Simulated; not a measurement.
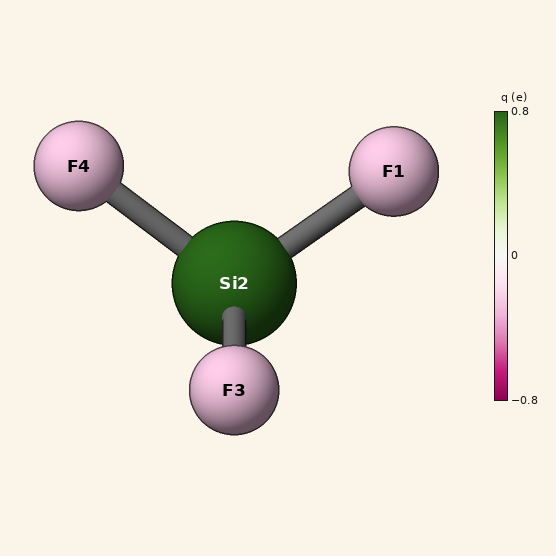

Atoms are coloured by their Mulliken charges. State: neutral, doublet. Computed geometry: PBE0-D4/def2-TZVP optimisation. No frequency run is at hand to confirm it as a minimum. Properties computed with UKS PBE0-D4/def2-TZVP.

List the Mulliken charges.

```
atom  value (e)
  F1      −0.26
 Si2       0.78
  F3      −0.26
  F4      −0.26
```

Mulliken values depend strongly on the basis set and can even reverse the polarity of a bond.

Timing: the PBE0-D4/def2-TZVP run behind this (4 atoms in its input) needed 17 s on 2 threads of Arm Neoverse V1. The host was shared, and the program was a development build.
